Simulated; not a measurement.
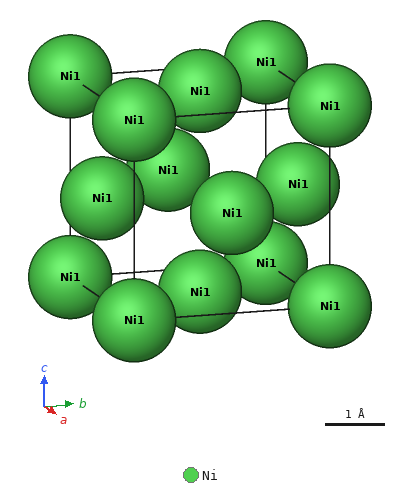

**Figure 1.** The structure (spheres-only view of the cell 4 times as large as that of the calculation, set on its symmetry axes, seen slightly off an axis; atoms are numbered from 1 in the order of the input). An atom can appear more than once, as a periodic image.

## What a change does: single-point calculation on Ni

System: Ni (Fm-3m, 1 atom in the cell).
Method of run A: DFT LDA, scalar-relativistic, plane waves, PAW.

Text and figures count atoms from 1; the logs count them from 0 in places.

### Input file, run A
```yaml
crystal:
  lattice:
    - [0.0, 1.7600025826, 1.7600025826]
    - [1.7600025826, 0.0, 1.7600025826]
    - [1.7600025826, 1.7600025826, 0.0]
  atoms:
    - { symbol: Ni, position: [0.0, 0.0, 0.0], spin: 0.68, spin_axis: [1.0, 0.0, 0.0] }
basis:
  ecutwfc: 420
  ecutrho_ratio: 4
kpoints:
  mp_grid: { grid: [16, 16, 16] }
hamiltonian:
  xc: lda
scf:
  occupations: { method: gaussian, width: 0.05 }
output:
  forces: true
  stress: false
  eigenvalues: true
  populations: true
magnetization:
  noncollinear: true
  spin_orbit: false
  spin_spiral: { q: [0, 0, 0] }
```

Command:
```bash
dft run input.yaml --threads 4 --pin off --max-ram 9216MiB --backend cpu --events-out ev --progress --plain --runs-dir out
```

Hardware: 4 threads of Arm Neoverse V2, 24 GiB of memory available, shared host.

### Output, shortened to warnings, some set-up lines, iterations and results (run A)
```
Basis set: ecut = 420 eV, 181 PW (Γ)
Symmetry: 48 space group operations
k-points: 145 of 4096
Initial density: superposition of atomic densities (chi_scale 0.1, normalization cell)
[...]
SCF iter   1: F=—  HF=-5773.315885 eV  |F-HF|=—  |Δ(HF+E_count)|=         —  Δρ=1.86e-2  dr2=7.07e-3  dr2_m=8.47e-3  ethr=3.95e-5  |M|=5.88e-1 ∫|m|=6.17e-1 μB  |m|>n=0.0e0 …
SCF iter   2: F=—  HF=-5773.320714 eV  |F-HF|=—  |Δ(HF+E_count)|=   4.83e-3  Δρ=1.43e-2  dr2=5.92e-3  dr2_m=5.10e-3  ethr=3.93e-5  |M|=5.87e-1 ∫|m|=6.23e-1 μB  |m|>n=0.0e0 …
SCF iter   3: F=—  HF=-5773.324161 eV  |F-HF|=—  |Δ(HF+E_count)|=   3.45e-3  Δρ=1.13e-2  dr2=6.27e-4  dr2_m=3.20e-3  ethr=3.29e-5  |M|=5.87e-1 ∫|m|=6.29e-1 μB  |m|>n=0.0e0 …
SCF iter   4: F=—  HF=-5773.326303 eV  |F-HF|=—  |Δ(HF+E_count)|=   2.14e-3  Δρ=8.80e-3  dr2=2.48e-4  dr2_m=1.94e-3  ethr=3.48e-6  |M|=5.86e-1 ∫|m|=6.33e-1 μB  |m|>n=0.0e0 …
SCF iter   5: F=—  HF=-5773.327157 eV  |F-HF|=—  |Δ(HF+E_count)|=   8.54e-4  Δρ=2.85e-3  dr2=1.64e-4  dr2_m=2.03e-4  ethr=1.38e-6  |M|=5.84e-1 ∫|m|=6.43e-1 μB  |m|>n=0.0e0 …
[... 5 lines ...]
SCF iter  11: F=—  HF=-5773.328309 eV  |F-HF|=—  |Δ(HF+E_count)|=   1.94e-5  Δρ=5.87e-4  dr2=1.66e-5  dr2_m=8.62e-6  ethr=1.27e-8  |M|=5.90e-1 ∫|m|=6.56e-1 μB  |m|>n=0.0e0 …
SCF iter  12: F=—  HF=-5773.328307 eV  |F-HF|=—  |Δ(HF+E_count)|=   1.72e-6  Δρ=1.86e-4  dr2=1.05e-6  dr2_m=8.62e-7  ethr=1.27e-8  |M|=5.90e-1 ∫|m|=6.56e-1 μB  |m|>n=0.0e0 …
SCF iter  13: F=—  HF=-5773.328307 eV  |F-HF|=—  |Δ(HF+E_count)|=   4.69e-8  Δρ=2.84e-5  dr2=2.14e-8  dr2_m=2.01e-8  ethr=5.56e-10  |M|=5.90e-1 ∫|m|=6.56e-1 μB  |m|>n=0.0e0 …
SCF iter  14: F=-5773.328307 eV  HF=-5773.328307 eV  |F-HF|=4.81e-10  |Δ(HF+E_count)|=  3.22e-10  Δρ=2.79e-6  dr2=4.48e-10  dr2_m=1.27e-10  ethr=1.19e-10  |M|=5.90e-1 …
SCF 1 converged in 14 iterations: F = -5773.328307 eV  dr2 = 4.48e-10
SCF converged after 14 iterations
Magnetization: |M| = 0.5903 μB,  M = (+0.5903, +0.0000, +0.0000) μB
Absolute magnetization: 0.6570 μB (∫|m|, with the PAW one-centre terms)
  site 0: m = (+0.6190, +0.0000, +0.0000) μB, |m| = 0.6190 μB  (R = 1.03 Å)
Free energy (F): -5773.328307 eV
Harris-Foulkes:  -5773.328307 eV  (|F-HF|=4.81e-10)
Internal energy: -5773.326135 eV  (E = F + TS)
E sigma→0 (E₀):  -5773.327221 eV
Entropy (-TS):   -0.002172 eV (-2.172 meV/atom)
Fermi energy:    17.669640 eV
--- Per-component energies (eV) ---
  E_band       = -288.989697
  E_kinetic    = 282.760315
  E_local      = -3442.586196  (includes V_loc(G=0)·N_el)
  E_nonlocal   = 638.390118
  E_hartree    = 1433.424307
  E_xc         = -84.504965
  E_vxc        = -109.391227  (∫ρ·V_xc dr)
  E_paw        = -1562.810458  (= ΣΔE_a)
  E_vpaw       = -525.013441  (= ΣTr[D̂ρ^β])
  E_aug_tail   = 0.000496  (compensation charges beyond the density's cutoff)
  E_ewald      = -3038.433873
  E_core_change = 0.434120  (= ΣΔE_core)
  E_smearing   = -0.002172  (= −TS)
  E_closure    = -0.000000  (closes the sum)
  Σ components = -5773.328307   (vs F -5773.328307, Δ=0.00e0)
--- Forces (eV/Å), atoms counted from 1 ---
  atom   1  Ni     0.00000000     0.00000000    -0.00000000
  max |Σ_I F_I| component: 7.11e-26 eV/Å
--- Löwdin populations: 1 site ---
  site symbol       q [e]
     0     Ni     17.7813
  spilling = 0.012150 (of n_electrons = 18.000000)
```

The input of run B differs as follows (lines with − go, lines with + come):
```diff
-  spin_spiral: { q: [0, 0, 0] }
+  spin_spiral: { q: [0.375, 0.375, 0.75] }
```

Predict how the results change.

With the same functional and potentials, run B lies 52.8 meV per atom higher. The net moment of the cell goes from 0.59 to 0.00 μB. The SCF takes 21 iterations against 14. The irreducible k-points go from 145 to 621. On the same kind of shared host run B took about 7.1 times as long.

### Output, shortened to warnings, some set-up lines, iterations and results (run B)
```
WARN: the starting moments were not kept: the SCF closed with an absolute magnetisation of 5.8e-6 μB, where they sum to 0.68 μB in size (1 site). That is at most 0.1 of that sum. Measured as dr2_m measures the in/out step, that magnetisation stands 9.5e-11 eV from none, at or under the dr2_threshold of 1.0e-7 eV: it is no larger than a step whose dr2_m would equal this threshold. The system may …
Basis set: ecut = 420 eV, 181 PW (Γ)
Symmetry: 4 space group operations
k-points: 621 of 4096
Initial density: superposition of atomic densities (chi_scale 0.1, normalization cell)
[...]
SCF iter   1: F=—  HF=-5773.241333 eV  |F-HF|=—  |Δ(HF+E_count)|=         —  Δρ=6.31e-2  dr2=8.78e-3  dr2_m=1.13e-1  ethr=4.75e-5  |M|=3.32e-1 ∫|m|=3.86e-1 μB  |m|>n=0.0e0 …
SCF iter   2: F=—  HF=-5773.249958 eV  |F-HF|=—  |Δ(HF+E_count)|=   8.62e-3  Δρ=5.46e-2  dr2=6.29e-3  dr2_m=8.41e-2  ethr=4.75e-5  |M|=3.02e-1 ∫|m|=3.52e-1 μB  |m|>n=0.0e0 …
SCF iter   3: F=—  HF=-5773.257215 eV  |F-HF|=—  |Δ(HF+E_count)|=   7.26e-3  Δρ=4.74e-2  dr2=6.53e-5  dr2_m=6.30e-2  ethr=3.50e-5  |M|=2.76e-1 ∫|m|=3.22e-1 μB  |m|>n=0.0e0 …
SCF iter   4: F=—  HF=-5773.261808 eV  |F-HF|=—  |Δ(HF+E_count)|=   4.59e-3  Δρ=4.13e-2  dr2=4.54e-4  dr2_m=4.79e-2  ethr=3.63e-7  |M|=2.54e-1 ∫|m|=2.96e-1 μB  |m|>n=0.0e0 …
SCF iter   5: F=—  HF=-5773.264990 eV  |F-HF|=—  |Δ(HF+E_count)|=   3.18e-3  Δρ=3.60e-2  dr2=1.56e-4  dr2_m=3.62e-2  ethr=3.63e-7  |M|=2.34e-1 ∫|m|=2.73e-1 μB  |m|>n=0.0e0 …
[... 12 lines ...]
SCF iter  18: F=—  HF=-5773.275475 eV  |F-HF|=—  |Δ(HF+E_count)|=   7.99e-9  Δρ=2.22e-5  dr2=8.66e-9  dr2_m=1.38e-8  ethr=5.56e-10  |M|=4.73e-4 ∫|m|=5.42e-4 μB  |m|>n=0.0e0 …
SCF iter  19: F=—  HF=-5773.275475 eV  |F-HF|=—  |Δ(HF+E_count)|=   1.61e-8  Δρ=4.04e-6  dr2=4.41e-11  dr2_m=4.58e-10  ethr=4.81e-11  |M|=3.80e-5 ∫|m|=4.30e-5 μB  |m|>n=0.0e0 …
SCF iter  20: F=—  HF=-5773.275475 eV  |F-HF|=—  |Δ(HF+E_count)|=  3.56e-10  Δρ=1.23e-6  dr2=7.80e-11  dr2_m=3.80e-11  ethr=1.00e-12  |M|=2.45e-5 ∫|m|=2.85e-5 μB  |m|>n=0.0e0 …
SCF iter  21: F=-5773.275475 eV  HF=-5773.275475 eV  |F-HF|=3.64e-12  |Δ(HF+E_count)|=  3.64e-11  Δρ=2.64e-7  dr2=1.93e-12  dr2_m=1.44e-12  ethr=1.00e-12  |M|=5.03e-6 …
SCF 1 converged in 21 iterations: F = -5773.275475 eV  dr2 = 1.93e-12
SCF converged after 21 iterations
Magnetization: |M| = 0.0000 μB,  M = (+0.0000, +0.0000, +0.0000) μB
Absolute magnetization: 0.0000 μB (∫|m|, with the PAW one-centre terms)
  site 0: m = (+0.0000, +0.0000, +0.0000) μB, |m| = 0.0000 μB  (R = 1.03 Å)
Free energy (F): -5773.275475 eV
Harris-Foulkes:  -5773.275475 eV  (|F-HF|=3.64e-12)
Internal energy: -5773.269639 eV  (E = F + TS)
E sigma→0 (E₀):  -5773.272557 eV
Entropy (-TS):   -0.005836 eV (-5.836 meV/atom)
Fermi energy:    17.487089 eV
--- Per-component energies (eV) ---
  E_band       = -288.565054
  E_kinetic    = 282.931338
  E_local      = -3443.324052  (includes V_loc(G=0)·N_el)
  E_nonlocal   = 638.593731
  E_hartree    = 1434.002328
  E_xc         = -84.491213
  E_vxc        = -109.372895  (∫ρ·V_xc dr)
  E_paw        = -1562.982516  (= ΣΔE_a)
  E_vpaw       = -525.398264  (= ΣTr[D̂ρ^β])
  E_aug_tail   = 0.000496  (compensation charges beyond the density's cutoff)
  E_ewald      = -3038.433873
  E_core_change = 0.434120  (= ΣΔE_core)
  E_smearing   = -0.005836  (= −TS)
  E_closure    = 0.000000  (closes the sum)
  Σ components = -5773.275475   (vs F -5773.275475, Δ=0.00e0)
--- Forces (eV/Å), atoms counted from 1 ---
  atom   1  Ni     0.00000000     0.00000000     0.00000000
  max |Σ_I F_I| component: 2.92e-10 eV/Å
--- Löwdin populations: 1 site ---
  site symbol       q [e]
     0     Ni     17.7828
  spilling = 0.012068 (of n_electrons = 18.000000)
```

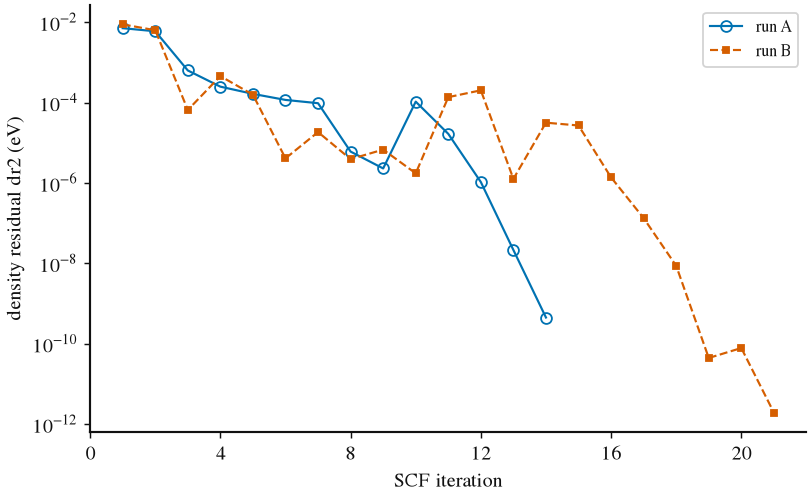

**Figure 2.** Convergence of the two runs: density residual dr2 against the SCF iteration. Run A takes 14 iterations in all, and run B takes 21.

### The two runs side by side

| quantity | run A | run B |
| --- | --- | --- |
| outcome | converged | converged |
| free energy per atom (eV) | −5773.3283 | −5773.2755 |
| energy per atom, smearing taken to zero (eV) | −5773.3272 | −5773.2726 |
| gap on the mesh (eV) | 0.00 | 0.00 |
| net moment of the cell (μB) | 0.59 | 0.00 |
| absolute moment of the cell (μB) | 0.66 | 0.00 |
| largest force (eV/Å) | 0.000 | 0.000 |
| SCF iterations | 14 | 21 |
| irreducible k-points | 145 | 621 |
| plane waves at Γ | 181 | 181 |
| wall time (shared host) | 6.2 s | 44 s |

For run B: Warnings: some starting moments were not kept.
